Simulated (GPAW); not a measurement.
# Ti K ELNES/XANES of rock-salt (TiN)₁₋ₓ(TiC)ₓ at x = 0.25 from DFT, part 2 of 3

What does the Ti K edge look like in rock-salt (TiN)₁₋ₓ(TiC)ₓ at x = 0.25?

GPAW 26.7.0; X-ray absorption from dipole matrix elements to empty bands, plane-wave PAW PBE.

So far. Step 3 (The field without a hole): The mesh shows no gap, so the system is treated as a metal and the core electron is put at the Fermi level (neutral cell).

### 5. Spectrum with XCH, Ti atom 1

The holes are 6.0 Å apart. In GPAW the data set carries the hole's charge, so charge=0 means a charged cell and charge=-1 a neutral one. The excited electron is kept in the cell, where it fills the lowest empty states and screens the hole. After the field has converged, empty bands are computed with the density fixed and the dipole matrix elements are summed.

The absorber has 2 C at 2.12 Å, 2 N at 2.13 Å and 2 N at 2.14 Å (octahedral).

Contents of xas.py:

```python
import numpy as np
from ase import Atoms
from ase.parallel import parprint, paropen
from gpaw import GPAW, PW, FermiDirac, Mixer, MixerDif, setup_paths
from gpaw.test import gen
setup_paths.insert(0, '.')
gen('Ti', name='fch1s', xcname='PBE', corehole=(1, 0, 1), write_xml=True)
from gpaw.mpi import world
world.barrier()

atoms = Atoms('TiNTiNTiNTiNTiNTiNTiCTiC',
    cell=[[0, 4.262, 4.262],
     [4.262, 0, 4.262],
     [4.262, 4.262, 0]],
    scaled_positions=[[0.0012881, 0.9968247, 0.9999752],
     [0.7495638, 0.2491591, 0.2496456],
     [0.0015095, 0.9973693, 0.4996911],
     [0.7494116, 0.249181, 0.7496998],
     [0.0018266, 0.5012588, 0.9975692],
     [0.7494314, 0.7489812, 0.2498732],
     [0.0016253, 0.5014844, 0.4979617],
     [0.7494762, 0.7490644, 0.74983],
     [0.4972938, 0.9967816, 0.0014603],
     [0.2493265, 0.2490167, 0.2497952],
     [0.4970955, 0.9969814, 0.5020135],
     [0.2490766, 0.2490766, 0.7499709],
     [0.4969775, 0.5008104, 0.0002035],
     [0.2495222, 0.749212, 0.2498058],
     [0.4976315, 0.5012441, 0.4996394],
     [0.2494023, 0.7491962, 0.7497138]],
    pbc=True)
atoms.calc = calc = GPAW(legacy_gpaw=True, mode=PW(500, force_complex_dtype=True), xc='PBE', setups={0: 'fch1s'},
    kpts={'size': (5, 5, 5), 'gamma': True}, occupations=FermiDirac(0.1),
    charge=-1, mixer=Mixer(0.1, 5, 50), maxiter=150,
    convergence={'density': 0.0001, 'eigenstates': 1e-6}, txt='scf.txt')
energy = atoms.get_potential_energy() + calc.get_reference_energy()
ef = calc.get_fermi_level()
out = dict(energy=energy, fermi=ef, forces=atoms.get_forces().tolist())
parprint(f'all-electron energy {energy:.4f} eV, Fermi level {ef:.4f} eV')
ev = np.array([[calc.get_eigenvalues(k, s) for k in range(len(calc.get_ibz_k_points()))] for s in range(calc.get_number_of_spins())])
out['homo'], out['lumo'], out['counts'] = ev[ev < ef].max(), ev[ev > ef].min(), sorted(set((ev < ef).sum((0, 2)).tolist()))
out['filled'] = (ev[:, 0] < ef).sum(1).tolist()

from ase.units import Ha
from gpaw.xas import dipole_matrix_elements
nb = int(calc.get_number_of_electrons() / 2) + 121
top, nb = nb, nb + 8 + nb // 12
nscf = calc.fixed_density(kpts={'size': (6, 6, 6), 'gamma': True}, nbands=nb,
    convergence={'bands': top, 'eigenstates': 5e-3}, maxiter=60, txt='nscf.txt')
cell = atoms.cell.array
ops = [cell.T @ U.T @ np.linalg.inv(cell.T) for U in nscf.wfs.kd.symmetry.op_scc]
E = np.arange(-6, 30, 0.1)
fwhm = np.interp(E, [4, 25], [0.94, 3.5])
Y, X, zero, highest = 0, 0, 1e9, 1e9
for spin in range(nscf.get_number_of_spins()):
    wfs = nscf.wfs
    mine = wfs.bd.get_slice()  # this rank's bands
    A = dipole_matrix_elements(wfs.setups[0])
    eps = np.zeros((wfs.kd.nibzkpts, nb))
    d = np.zeros((3, A.shape[1], wfs.kd.nibzkpts, nb), complex)
    for kpt in wfs.kpt_u:
        if kpt.s == spin and 0 in kpt.P_ani:
            eps[kpt.k, mine] = kpt.eps_n * Ha
            d[:, :, kpt.k, mine] = (kpt.weight * wfs.nspins / 2) ** 0.5 * np.inner(A, kpt.P_ani[0])
    world.sum(eps)
    world.sum(d)
    T = np.einsum('amkn,bmkn->abkn', d, d.conj()).real
    T = sum(np.einsum('ai,ijkn,bj->abkn', R, T, R) for R in ops) / len(ops)
    empty = eps > ef
    zero, highest = min(zero, eps[empty].min()), min(highest, eps[:, top - 1].min())
    lines = [(eps, T, empty)] if spin == 0 else lines + [(eps, T, empty)]
for eps, T, empty in lines:
    f = np.einsum('aakn->akn', T).reshape(3, -1)
    x = eps.ravel() - zero
    w = np.interp(x, E, fwhm) / 2.35482
    g = np.exp(-0.5 * ((E[:, None] - x) / w) ** 2) / (w * (2 * np.pi) ** 0.5)
    Y = Y + (f * empty.ravel()) @ g.T
    X = X + (f * ~empty.ravel()) @ g.T
out.update(E=E.round(2).tolist(), xas=Y.tolist(), xes=X.tolist(), zero=zero, valid=highest - zero, nk=len(eps), nb=nb)
for i in range(0, len(E), 10):
    parprint(f'{E[i]:7.2f}', *(f'{v:10.3e}' for v in Y[:, i]))
import json
with paropen('out.json', 'w') as f:
    json.dump(out, f)
```

The run is started by

```
> OMP_NUM_THREADS=1 mpirun -n 4 gpaw python xas.py
```

Numbers of over 12 decimals in the logs are rounded to 6 here.

Log:

```text
Input parameters:
  charge: -1
  convergence: {density: 0.0001,
                eigenstates: 1e-06}
  kpts: {gamma: True,
         size: (5, 5, 5)}
  maxiter: 150
  mixer: {backend: pulay,
          beta: 0.1,
          method: separate,
          nmaxold: 5,
          weight: 50}
  mode: {ecut: 500.0,
         force_complex_dtype: True,
         name: pw}
  occupations: {fixmagmom: False,
                name: fermi-dirac,
                width: 0.1}
  setups: {0: fch1s}
  xc: PBE

Initialize ...

[... PAW data sets ...]

Reference energy: -191742.111664  # eV

Spin-paired calculation

[... convergence settings ...]
Symmetries present (total): 1
  [... symmetry matrices ...]

125 k-points: 5 x 5 x 5 Monkhorst-Pack grid
63 k-points in the irreducible part of the Brillouin zone
       k-points in crystal coordinates                weights
   0:     0.00000000    0.00000000    0.00000000          1/125
   1:     0.00000000    0.00000000    0.20000000          2/125
   2:     0.00000000    0.00000000    0.40000000          2/125
   3:     0.00000000    0.20000000   -0.40000000          2/125
   4:     0.00000000    0.20000000   -0.20000000          2/125
   5:     0.00000000    0.20000000    0.00000000          2/125
   6:     0.00000000    0.20000000    0.20000000          2/125
   7:     0.00000000    0.20000000    0.40000000          2/125
   8:     0.00000000    0.40000000   -0.40000000          2/125
   9:     0.00000000    0.40000000   -0.20000000          2/125
          ...
  62:     0.40000000    0.40000000    0.40000000          2/125

Wave functions: Plane wave expansion
  Cutoff energy: 500.000 eV
  Number of coefficients (min, max): 3839, 3956
  Pulay-stress correction: 0.000000 eV/Ang^3 (de/decut=0.000000)
  Using FFTW library
  Wavefunction extrapolation:
    Improved wavefunction reuse through dual PAW basis

Occupation numbers: Fermi-Dirac:
  width: 0.1000  # eV

Eigensolver
   Davidson(niter=2)

Densities:
  Coarse grid: 32*32*32 grid
  Fine grid: 64*64*64 grid
  Total Charge: 0.000000

Density mixing:
  Method: separate
  Backend: pulay
  Linear mixing parameter: 0.1
  old densities: 5
  Width of damping distribution: 1.1
  Damping of long wavelength oscillations: 50

[... Hamiltonian set-up ...]
Number of atoms: 16
Number of atomic orbitals: 136
Number of bands in calculation: 85
Number of valence electrons: 135
Bands to converge: occupied

... initialized

Initializing position-dependent things.

Density initialized from atomic densities
Creating initial wave functions:
  85 bands from LCAO basis set

                    N
              N    Ti
             TiN
         N    Ti   C     Ti

       Ti    C    Ti
              N    Ti
       N     Ti

Atomic positions and initial magnetic moments

Positions:
   0 Ti     8.510361    4.267384    4.253957    ( 0.0000,  0.0000,  0.0000)
   1 N      2.125906    4.258630    4.256557    ( 0.0000,  0.0000,  0.0000)
   2 Ti     6.380471    2.136117    4.257221    ( 0.0000,  0.0000,  0.0000)
   3 N      4.257230    6.389213    4.256002    ( 0.0000,  0.0000,  0.0000)
   4 Ti     6.388005    4.259425    2.144150    ( 0.0000,  0.0000,  0.0000)
   5 N      4.257117    4.259036    6.386235    ( 0.0000,  0.0000,  0.0000)
   6 Ti     4.259639    2.129240    2.144254    ( 0.0000,  0.0000,  0.0000)
[...]
13 C      4.257814    2.128136    4.256605    ( 0.0000,  0.0000,  0.0000)
  14 Ti     4.265765    4.250369    4.257208    ( 0.0000,  0.0000,  0.0000)
  15 C      6.388354    4.258233    4.256027    ( 0.0000,  0.0000,  0.0000)

Unit cell:
           periodic     x           y           z      points  spacing
  1. axis:    yes    0.000000    4.262000    4.262000    32     0.1538
  2. axis:    yes    4.262000    0.000000    4.262000    32     0.1538
  3. axis:    yes    4.262000    4.262000    0.000000    32     0.1538

  Lengths:   6.027378   6.027378   6.027378
  Angles:   60.000000  60.000000  60.000000

Effective grid spacing dv^(1/3) = 0.1678

iter:   1  -189.536215
iter:   2  -163.041206   -0.08  -0.88
iter:   3  -156.728981   -0.32  -1.09
iter:   4  -155.856684   +0.08  -1.22
iter:   5  -157.327644   -0.28  -1.40
iter:   6  -157.479788   -0.82  -1.58
iter:   7  -159.398354   -0.27  -1.57
iter:   8  -163.628963   -0.12  -1.43
[...]
iter:  22  -154.542244   -1.30  -1.88
iter:  23  -154.577879   -1.45  -1.91
iter:  24  -154.635420   -1.62  -1.96
iter:  25  -154.573711c  -2.45  -2.07
iter:  26  -154.586610c  -2.21  -2.18
iter:  27  -154.573898c  -3.20  -2.29
iter:  28  -154.575710c  -2.90  -2.35
iter:  29  -154.591725c  -2.23  -2.57
iter:  30  -154.577483c  -3.74  -2.55
iter:  31  -154.574658c  -2.78  -2.74
[...]
iter:  36  -154.573892c  -5.62  -3.78
iter:  37  -154.573836c  -5.52  -3.83
iter:  38  -154.573901c  -5.28  -3.95
iter:  39  -154.573887c  -6.09c -4.25c

Converged after 39 iterations.

Dipole moment: (1.379343, -0.574068, 0.630510) |e|*Ang

Energy contributions relative to reference atoms: (reference = -191742.111664)

Kinetic:       +133.684455
Potential:     -140.543847
External:        +0.000000
XC:            -146.954967
Entropy (-ST):   -0.194571
Local:           -0.662242
SIC:             +0.000000
--------------------------
Free energy:   -154.671172
Extrapolated:  -154.573887

Showing only first 2 kpts
 Kpt  Band  Eigenvalues  Occupancy
  0    65     10.80160    1.99991
  0    66     10.88638    1.99980
  0    67     11.28931    1.98856
  0    68     11.29184    1.98827

  1    65     10.33899    2.00000
  1    66     10.34171    2.00000
  1    67     11.54376    1.86351
[...]
Fermi level: 11.80515

No gap
No difference between direct/indirect transitions

Forces in eV/Ang:
  0 Ti   -0.51425    0.51651    0.00256
  1 N    -0.02709    0.00373   -0.01584
  2 Ti    0.03122   -0.04063   -0.00660
  3 N    -0.00143    0.03845   -0.00645
  4 Ti    0.05707   -0.01183    0.00537
  5 N     0.00620   -0.00791    0.01282
  6 Ti   -0.01166   -0.06350    0.00432
[...]
13 C    -0.01373   -0.21694   -0.01728
 14 Ti    0.18932   -0.18986   -0.00207
 15 C     0.20960    0.01508   -0.00486
Scalar-relativistic atomic PBE calculation for Ti (Titanium, Z=22)
Core hole in 1s state (1s occupation: 1.0)
600 radial gridpoints.
|------------------------------------------------|
|------------------------------------------------|
[... the atom generator's iteration count ...]

Energy contributions:
-------------------------
Kinetic:     +674.447474
XC:           -35.419629
Potential:  -1308.910167
-------------------------
Total:       -669.882321

state      eigenvalue         ekin         rmax
-----------------------------------------------
1s^1.0 :  -188.328446   241.595575        0.045
2s^2.0 :   -22.066272    44.136720        0.261
2p^6.0 :   -19.008306    43.727640        0.209
3s^2.0 :    -2.998602     9.442615        0.829
3p^6.0 :    -2.109826     8.339293        0.841
3d^2.0 :    -0.656112     5.317940        0.856
4s^2.0 :    -0.453889     1.327875        2.530
4p^0.0 :    -0.294989     0.947178        2.971
-----------------------------------------------
(units: Bohr and Hartree)

Generating PAW setup
Kinetic energy of the core from tauc = 595.323382
Cutoffs:
rc(s)=2.400
rc(p)=2.000
rc(d)=2.000
rc(vbar)=1.800
rc(comp)=2.300
rc(nct)=2.400

Kinetic energy of the core states: 592.234858
Charge: 1.0
Core electrons: 9.0
Valence electrons: 12.0
Pseudo-core charge: 0.000000
Shape function alpha=1.890
Pseudo-electron charge 5.313599
state    eigenvalue         norm
--------------------------------
3s(2) :    -2.998602     0.216592
4s(2) :    -0.453889     1.019903
3p(6) :    -2.109826     0.333325
4p(0) :    -0.294989     0.968752
3d(2) :    -0.656112     0.420330
*d    :     0.343888
--------------------------------

Diagonalizing with gridspacing h=0.050

state   all-electron     PAW
-------------------------------
3s:      -2.998602    -2.998884
3p:      -2.109826    -2.110472
3d:      -0.656112    -0.656704
*f:                   -0.028297
-------------------------------
all-electron energy -191896.6856 eV, Fermi level 11.8052 eV
[...]
27.00  4.592e-07  4.590e-07  4.583e-07
  28.00  5.568e-07  5.565e-07  5.407e-07
  29.00  6.074e-07  6.069e-07  5.809e-07
```

It took 10 min on 4 MPI ranks of Intel Xeon Platinum 8488C (Sapphire Rapids), shared host; peak memory 1.1 GiB.

The Ti K spectrum, Ti atom 1, excited-electron core hole (neutral cell) (energy from the lowest empty level; intensity scaled to a mean of 1 over the first 20 eV):

| E (eV) | isotropic | ε ∥ x | ε ∥ z |
| --- | --- | --- | --- |
| -2.0 | 0.00 | 0.00 | 0.00 |
| -0.5 | 0.01 | 0.01 | 0.00 |
| 1.0 | 0.06 | 0.07 | 0.05 |
| 2.5 | 0.22 | 0.25 | 0.16 |
| 4.0 | 0.43 | 0.46 | 0.36 |
| 5.5 | 0.34 | 0.39 | 0.24 |
| 7.0 | 0.20 | 0.18 | 0.24 |
| 8.5 | 0.67 | 0.60 | 0.80 |
| 10.0 | 0.76 | 0.73 | 0.81 |
| 11.5 | 0.93 | 0.90 | 0.97 |
| 13.0 | 1.56 | 1.50 | 1.70 |
| 14.5 | 1.74 | 1.73 | 1.75 |
| 16.0 | 2.19 | 2.10 | 2.36 |
| 17.5 | 2.45 | 2.37 | 2.59 |
| 19.0 | 1.61 | 1.65 | 1.53 |
| 20.5 | 1.10 | 1.13 | 1.03 |
| 22.0 | 0.90 | 0.90 | 0.91 |
| 23.5 | 0.76 | 0.75 | 0.78 |
| 25.0 | 0.75 | 0.74 | 0.77 |
| 26.5 | 0.95 | 0.95 | 0.96 |
| 28.0 | 1.28 | 1.29 | 1.25 |
| 29.5 | 1.40 | 1.42 | 1.35 |

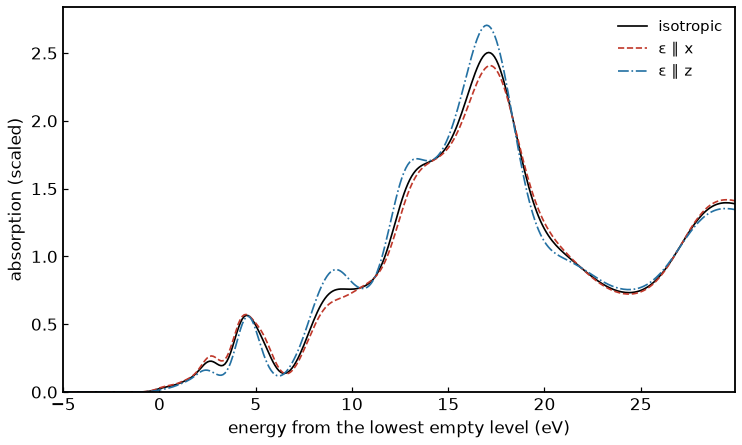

The Ti K edge, Ti atom 1, excited-electron core hole (neutral cell): main maxima at 4.5 and 17.1 eV.

Main maxima below 29 eV (height): 4.5 eV (0.57) and 17.1 eV (2.50). A K edge sees empty p states. The first eV above the zero hold little dipole weight, as the lowest empty bands are of d character; the main edge, of 4p character, rises through 0.6 near 8 eV above the zero.

The total-energy difference is 4983.87 eV. One term is added: -22.82 eV, since the hole is spin-paired here and a spin-polarised one costs that much less in the free atom (computed apart). The photon energy is then 4961.05 eV. The tabulated edge of the element is 4966 eV. The functional leaves an error of a few eV in such absolute values.

### 6. Cell without a hole, the energy reference

The absorbing element, whose data set is made anew, changes for the next run, so it gets a reference energy of its own.

Contents of scf.py:

```python
import numpy as np
from ase import Atoms
from ase.parallel import parprint, paropen
from gpaw import GPAW, PW, FermiDirac, Mixer, MixerDif, setup_paths
from gpaw.test import gen
setup_paths.insert(0, '.')
gen('N', name='nch1s', xcname='PBE', corehole=(1, 0, 0), write_xml=True)
from gpaw.mpi import world
world.barrier()

atoms = Atoms('TiNTiNTiNTiNTiNTiNTiCTiC',
    cell=[[0, 4.262, 4.262],
     [4.262, 0, 4.262],
     [4.262, 4.262, 0]],
    scaled_positions=[[0.0012881, 0.9968247, 0.9999752],
     [0.7495638, 0.2491591, 0.2496456],
     [0.0015095, 0.9973693, 0.4996911],
     [0.7494116, 0.249181, 0.7496998],
     [0.0018266, 0.5012588, 0.9975692],
     [0.7494314, 0.7489812, 0.2498732],
     [0.0016253, 0.5014844, 0.4979617],
     [0.7494762, 0.7490644, 0.74983],
     [0.4972938, 0.9967816, 0.0014603],
     [0.2493265, 0.2490167, 0.2497952],
     [0.4970955, 0.9969814, 0.5020135],
     [0.2490766, 0.2490766, 0.7499709],
     [0.4969775, 0.5008104, 0.0002035],
     [0.2495222, 0.749212, 0.2498058],
     [0.4976315, 0.5012441, 0.4996394],
     [0.2494023, 0.7491962, 0.7497138]],
    pbc=True)
atoms.calc = calc = GPAW(legacy_gpaw=True, mode=PW(500, force_complex_dtype=True), xc='PBE', setups={1: 'nch1s'},
    kpts={'size': (5, 5, 5), 'gamma': True}, occupations=FermiDirac(0.1),
    charge=0, mixer=Mixer(0.1, 5, 50), maxiter=150,
    convergence={'density': 0.0001, 'eigenstates': 1e-6}, txt='scf.txt')
energy = atoms.get_potential_energy() + calc.get_reference_energy()
ef = calc.get_fermi_level()
out = dict(energy=energy, fermi=ef, forces=atoms.get_forces().tolist())
parprint(f'all-electron energy {energy:.4f} eV, Fermi level {ef:.4f} eV')
ev = np.array([[calc.get_eigenvalues(k, s) for k in range(len(calc.get_ibz_k_points()))] for s in range(calc.get_number_of_spins())])
out['homo'], out['lumo'], out['counts'] = ev[ev < ef].max(), ev[ev > ef].min(), sorted(set((ev < ef).sum((0, 2)).tolist()))
out['filled'] = (ev[:, 0] < ef).sum(1).tolist()
import json
with paropen('out.json', 'w') as f:
    json.dump(out, f)
```

The run is started by

```
> OMP_NUM_THREADS=1 mpirun -n 4 gpaw python scf.py
```

Log:

```text
Input parameters:
  convergence: {density: 0.0001,
                eigenstates: 1e-06}
  kpts: {gamma: True,
         size: (5, 5, 5)}
  maxiter: 150
  mixer: {backend: pulay,
          beta: 0.1,
          method: separate,
          nmaxold: 5,
          weight: 50}
  mode: {ecut: 500.0,
         force_complex_dtype: True,
         name: pw}
  occupations: {fixmagmom: False,
                name: fermi-dirac,
[...]
2s(2) :    -0.682897     1.073459
*s    :     0.317103
2p(3) :    -0.260504     0.953429
*p    :     0.739496
*d    :     0.000000
--------------------------------

Diagonalizing with gridspacing h=0.050

state   all-electron     PAW
-------------------------------
2s:      -0.682897    -0.683965
2p:      -0.260504    -0.262602
*d:                    0.047814
*f:                    0.075943
-------------------------------
all-electron energy -196880.5550 eV, Fermi level 11.8627 eV
[key lines of the parts left out:]
Converged after 24 iterations.
Dipole moment: (1.390191, -0.575740, 0.639645) |e|*Ang
Free energy:   -142.951920
Fermi level: 11.86266
```

It took 3.3 min on 4 MPI ranks; peak memory 0.46 GiB; 13 min of CPU time.

Reference energy: -196880.555 eV with the cores included.

(Continued in part 3 of 3.)

[Banner, clock and machine lines of the logs are left out without a mark of their own.]

[Logs are printed without paths, hosts, clocks, repeated set-up lines and the standing remarks that a program may print on its own settings, such as how far it seeks lower states.]

[Hosts, paths, dates, database ids (printed as entryN), source tags and the programs' standing remarks are cut or masked in the printed files.]

[Lists of maxima count a maximum above −3 eV only where it reaches 4 % of the highest in the window and stands out from its surroundings by 2 % of it (1.5 % where it reaches 55 %); shoulders and weaker maxima are passed over, and of the rest the first, up to two pre-edge ones and the few strongest are named.]
